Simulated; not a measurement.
# Single-point calculation of NiPdO2

System: NiPdO2 (8 atoms in the cell).
Method: DFT PBE+U, scalar-relativistic, plane waves, PAW, Ueff = 6.2 eV on Ni d.

The structure was built on a prototype by a generator; it need not be a known phase. The run did not end well. It belongs to a series of runs on one base structure; here: antiferromagnetic, doubled cell, propagation vector (0, 0, 1/2). Figures and captions count atoms from 1; the log counts them from 0 in places.

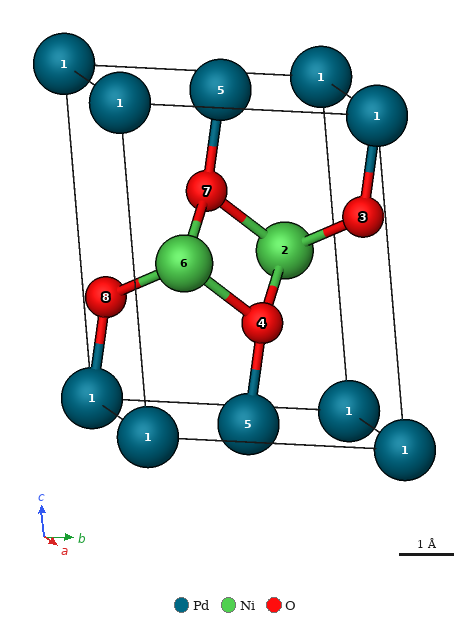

**Figure 1.** The structure (ball-and-stick view of the reduced cell, seen slightly off an axis; atoms are numbered from 1 in the order of the input). An atom can appear more than once, as a periodic image. Near neighbours in the periodic cell (some may lie outside the picture): Pd has 2 O at 1.94 Å; Ni has 6 O at 2.02 Å; O has 3 Ni at 2.02 Å and 1 Pd at 1.94 Å.

**Input file**
```yaml
crystal:
  lattice:
    - [1.4894534176, 0.8599363316, 6.0084134307]
    - [-1.4894534176, 0.8599363316, 6.0084134307]
    - [0.0, -3.4397453265, 12.0168268613]
  atoms:
    - { symbol: Pd, position: [1.0, 1.0, 1.0], spin: 2.0 }
    - { symbol: Ni, position: [0.5, 0.5, 0.25], spin: 2.0 }
    - { symbol: O, position: [0.1077120165, 0.1077120165, 0.0538560083] }
    - { symbol: O, position: [0.8922879835, 0.8922879835, 0.4461439917] }
    - { symbol: Pd, position: [1.0, 1.0, 0.5], spin: -2.0 }
    - { symbol: Ni, position: [0.5, 0.5, 0.75], spin: -2.0 }
    - { symbol: O, position: [0.1077120165, 0.1077120165, 0.5538560083] }
    - { symbol: O, position: [0.8922879835, 0.8922879835, 0.9461439917] }
basis:
  ecutwfc: 420
  ecutrho_ratio: 4
kpoints:
  mp_grid: { grid: [12, 12, 6] }
hamiltonian:
  xc: pbe
  hubbard: { sites: [{ species: Ni, l: d, u_eff: 6.2 }] }
scf:
  occupations: { method: gaussian, width: 0.05 }
  lower_state_search: "off"
output:
  forces: true
  stress: true
  eigenvalues: true
  populations: true
  hubbard: { sites: [{ species: Ni, l: d }] }
  write_density: true
  write_potential: true
  elf: true
  volumetric_format: npy
magnetization:
  spin_polarized: true
checkpoint:
  read: start.run
  write: ck
  compress: false
  write_wavefunctions: false
  write_every: 100000
```

Run on 2 threads of Arm Neoverse V2, 24 GiB of memory available, shared host.

Command:
```bash
dft run input.yaml --threads 2 --pin off --max-ram 2662MiB --backend cpu --events-out ev --progress --plain --runs-dir out
```

**The program's output**
```
basis.fft_grid_basis auto: the FFT boxes are laid along the combinations [[1, -1, 0], [0, 1, 0], [-1, -1, 1]] of the cell's own vectors, 2.979, 6.250 and 5.160 Å long. The dense box has 20×45×36 points. Along the cell's own vectors, as sized, it would have 45×45×90, 5.62 times as many. Of the 2 symmetry operations that the crystal satisfies within crystal.symmetry.tolerance (time reversal apart; of a slab, those that keep its plane) the dense box along the cell's own vectors carries 2, and the one as laid loses 1 of those. basis.fft_grid_basis: typed keeps the cell's own vectors: state it where this run's energies or levels are differenced outside the engine with another run's, or held beside a run that keeps those vectors. Those combinations have planes normal to reciprocal vector 3, as the cell's own vectors have. Each planar average written beside output.write_density, output.write_potential has a row for each plane of the box: 36. The volumetric files lie along those combinations, not along the cell's own vectors: a cube or XSF file states them, and fields.json those of NumPy files.
Pd: projections on atomic orbitals take those of the free atom [Ar 3d10] 4s2 4p6 4d10, of charge +0.00 (hamiltonian.pseudopotentials.projection_atoms); the dataset's partial waves leave at most 1.0e-5 of an orbital's norm unspanned inside its sphere
Ni: projections on atomic orbitals take those of the free atom [Ne] 3s2 3p6 3d8 4s2, of charge +0.00 (hamiltonian.pseudopotentials.projection_atoms); the dataset's partial waves leave at most 1.6e-6 of an orbital's norm unspanned inside its sphere
O: projections on atomic orbitals take those of the free atom [He] 2s2 2p4, of charge +0.00 (hamiltonian.pseudopotentials.projection_atoms); the dataset's partial waves leave at most 1.9e-8 of an orbital's norm unspanned inside its sphere
Engine: dft, aarch64-unknown-linux-gnu
Pseudopotentials: kind: paw
Pseudopotential: Pd, paw, valence charge 18, recommended cutoff 420 eV (normal), Pd.paw
Pseudopotential: Ni, paw, valence charge 18, recommended cutoff 420 eV (normal), Ni.paw
Pseudopotential: O, paw, valence charge 6, recommended cutoff 420 eV (normal), O.paw
Functional definition: PBE
  parameter kappa = 0.804
  parameter beta = 0.06672455060314922
  exchange = pbe_x(kappa = kappa, mu = beta*pi^2/3)
  correlation = pbe_c(beta = beta)
Crystal: 8 atoms, lattice volume = 92.349 Å³
Basis set: ecut = 420 eV, 1801 PW (Γ), FFT grids on a1−a2, a2, −a1−a2+a3, exchange–correlation on 40×90×72 points (8 copies of the dense FFT grid, shifted against one another)
Bands: 63, of which v1, the nominal top of the filled ones, is band 48 counted from 1 (47 counted from 0)
Symmetry: 2 space group operations
Space group: Cm (ITA 8), of the structure as read, at distance tolerance 4.5e-5 Å
Magnetic group: BNS 8.35 (UNI 42), of the structure as read, at distance tolerance 4.5e-5 Å
k-points: 242 of 864 (time reversal used)
Non-local potential: Pd, projectors of the file, l = 0: 2, l = 1: 2, l = 2: 2, l = 3: 1
Non-local potential: Ni, projectors of the file, l = 0: 3, l = 1: 2, l = 2: 3, l = 3: 1
Non-local potential: O, projectors of the file, l = 0: 2, l = 1: 2, l = 2: 1
PAW form: soft (Blöchl's): semilocal exchange-correlation on the pseudo side does not see the compensation charge
PAW one-centre angular grid: Pd, 590 points (default); XC on 64 Gauss nodes
PAW one-centre angular grid: Ni, 590 points (default); XC on 64 Gauss nodes
PAW one-centre angular grid: O, 110 points (default); XC on 64 Gauss nodes
Initial density: read from a saved state, or passed on in memory by an earlier SCF of this step, an earlier step, the calling program or the single point that the run made first
Stability of the state it starts from, as read at its close in the collinear treatment: not read negative (Ritz values of 1 − χ₀K, real part plus size of imaginary part, from 0.27 to 0.57, by its mixing steps under the symmetry group of the SCF that read it); its run was given moments
Starting moments: Σ|m| = 8 μB on 4 of 8 sites; this step starts from the density that it was given
Initial wavefunctions: pseudopotential atomic-orbital guess
Functional: x = pbe(κ = 0.804, μ = 0.2195149727645171), c = pbe(β = 0.06672455060314922)
the translation (0, 0, 0.5) carries every atom to within crystal.symmetry.tolerance of an atom of its element with the starting moment reversed, but both spin channels are solved: the run starts from a saved state that isn't shown to keep it, or this solve from the single point that its walk made first
iter 1 solved again at ethr=9.39e-6 eV; its pass at ethr=3.10e-3 eV (dr2=9.02e-3 eV) is discarded
SCF iter   1: F=—  HF=-27885.964192 eV  |F-HF|=—  |Δ(HF+E_count)|=         —  Δρ=2.10e-3 (↑2.10e-3 ↓2.10e-3)  dr2=7.77e-3  dr2_m=6.25e-4  M=-0.000 μB ∫|m|=3.586 μB  β_m=0.30  ethr=9.39e-6  ⟨swp⟩=2.3  Hψ=167697  notcnv=0
preconditioner: auto → Kerker (q_TF=auto, 2.746 Å⁻¹)  [metal: Δε(μ)=0.003 eV  Ē_g=13.329 eV  σ=0.050 eV  W_gap=0.03  n_scr=34 (ndim 8)  ℏωp=30.9 eV  f_vac=0.012  D(μ)=6.46/eV (n_scr^D=74)]
spin=Collinear: Kerker preconditioning applied to the charge; magnetization (m = ρ↑ − ρ↓) channel mixes plain (no charge-response kernel on spin).
SCF iter   2: F=—  HF=-27885.963411 eV  |F-HF|=—  |Δ(HF+E_count)|=   7.81e-4  Δρ=1.40e-3 (↑1.40e-3 ↓1.40e-3)  dr2=1.87e-3  dr2_m=4.01e-4  M=-0.000 μB ∫|m|=3.588 μB  β_m=0.47  ethr=8.09e-6  ⟨swp⟩=1.0  Hψ=30492  notcnv=0
SCF iter   3: F=—  HF=-27885.963185 eV  |F-HF|=—  |Δ(HF+E_count)|=   2.26e-4  Δρ=6.40e-4 (↑6.40e-4 ↓6.40e-4)  dr2=5.38e-4  dr2_m=1.12e-4  M=-0.000 μB ∫|m|=3.589 μB  β_m=0.57  ethr=1.95e-6  ⟨swp⟩=1.0  Hψ=30492  notcnv=0
SCF iter   4: F=—  HF=-27885.963148 eV  |F-HF|=—  |Δ(HF+E_count)|=   3.77e-5  Δρ=1.79e-4 (↑1.79e-4 ↓1.79e-4)  dr2=5.79e-5  dr2_m=8.12e-6  M=-0.000 μB ∫|m|=3.591 μB  β_m=0.69  ethr=5.60e-7  ⟨swp⟩=2.6  Hψ=48240  notcnv=0
SCF iter   5: F=—  HF=-27885.963163 eV  |F-HF|=—  |Δ(HF+E_count)|=   1.54e-5  Δρ=1.33e-4 (↑1.33e-4 ↓1.33e-4)  dr2=3.21e-5  dr2_m=1.55e-6  M=-0.000 μB ∫|m|=3.591 μB  β_m=0.65  ethr=6.03e-8  ⟨swp⟩=2.0  Hψ=51638  notcnv=0
SCF iter   6: F=—  HF=-27885.963163 eV  |F-HF|=—  |Δ(HF+E_count)|=   4.58e-9  Δρ=3.76e-5 (↑3.76e-5 ↓3.76e-5)  dr2=1.10e-6  dr2_m=4.63e-7  M=-0.000 μB ∫|m|=3.592 μB  β_m=0.82  ethr=3.34e-8  ⟨swp⟩=2.0  Hψ=50823  notcnv=0
SCF iter   7: F=—  HF=-27885.963167 eV  |F-HF|=—  |Δ(HF+E_count)|=   4.36e-6  Δρ=2.21e-5 (↑2.21e-5 ↓2.21e-5)  dr2=3.31e-7  dr2_m=1.85e-7  M=-0.000 μB ∫|m|=3.592 μB  β_m=0.91  ethr=1.15e-9  ⟨swp⟩=2.0  Hψ=53668  notcnv=0
SCF iter   8: F=—  HF=-27885.963170 eV  |F-HF|=—  |Δ(HF+E_count)|=   3.05e-6  Δρ=1.23e-5 (↑1.23e-5 ↓1.23e-5)  dr2=1.95e-7  dr2_m=4.31e-8  M=0.000 μB ∫|m|=3.592 μB  β_m=0.96  ethr=1.04e-10  ⟨swp⟩=9.1  Hψ=215345  notcnv=0
SCF iter   9: F=—  HF=-27885.963172 eV  |F-HF|=—  |Δ(HF+E_count)|=   1.34e-6  Δρ=9.16e-6 (↑9.16e-6 ↓9.12e-6)  dr2=2.16e-7  dr2_m=1.87e-8  M=-0.000 μB ∫|m|=3.592 μB  β_m=0.98  ethr=2.03e-10  ⟨swp⟩=2.0  Hψ=53786  notcnv=0
SCF iter  10: F=—  HF=-27885.963172 eV  |F-HF|=—  |Δ(HF+E_count)|=   3.00e-7  Δρ=9.13e-6 (↑9.13e-6 ↓7.98e-6)  dr2=2.10e-7  dr2_m=1.05e-8  M=0.000 μB ∫|m|=3.592 μB  β_m=0.99  ethr=2.03e-10  ⟨swp⟩=2.2  Hψ=51085  notcnv=0
SCF iter  11: F=—  HF=-27885.963172 eV  |F-HF|=—  |Δ(HF+E_count)|=   1.53e-7  Δρ=1.33e-5 (↑1.33e-5 ↓9.97e-6)  dr2=6.07e-7  dr2_m=1.15e-8  M=-0.000 μB ∫|m|=3.592 μB  β_m=0.79  ethr=2.03e-10  ⟨swp⟩=2.0  Hψ=44616  notcnv=0  recentre
```

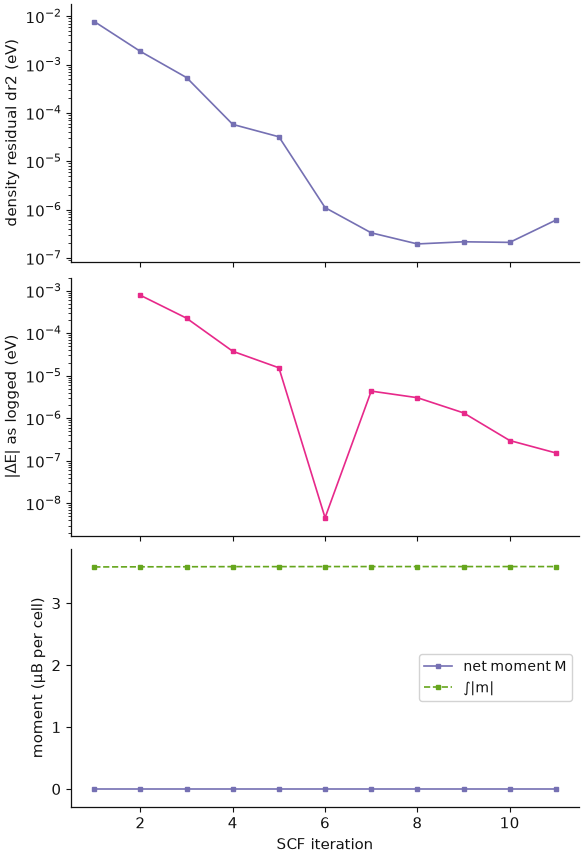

**Figure 2.** Convergence of the self-consistent field: density residual dr2, size of the energy change and magnetic moment against the SCF iteration. The run ended after 11 iterations. The net moment stays at 0.0 μB per cell.

**Outcome**

```tsv
quantity	value
outcome	stopped at the time limit
space group (tolerance 0.01 Å)	R-3m (166)
wall time	4.4 min (CPU time 8.8 min)
peak memory	2.2 GiB
```

**Diagnosis**

The run was cut off by its time limit, so the output is incomplete.
